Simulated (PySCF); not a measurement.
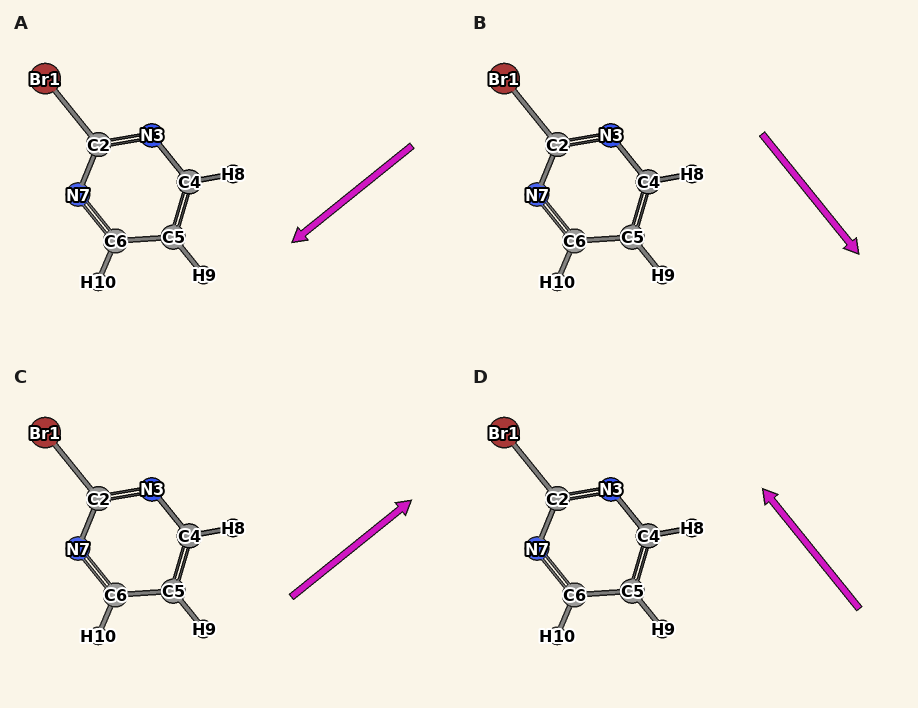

The same molecule four times, each with an arrow. Computed geometry: GFN2-xTB optimisation. No frequency run is at hand to confirm it as a minimum. Properties computed with PBE0/def2-SVPD, gas phase (PySCF 2.14.0).

### Which arrow points along the dipole moment, from the negative to the positive end?

B. The dipole moment is 3.80 D; it points from the side of Br1 to the side of H9 (the outermost atoms at the two ends).

The geometry is semi-empirical. Around Br such bond lengths and angles can be off by a tenth of an ångström or more and by several degrees, and values that hang on the shape move with them.

Timing: the TDDFT PBE0/def2-SVPD run behind this (10 atoms in its input) took 27 s on one thread (processor not recorded).
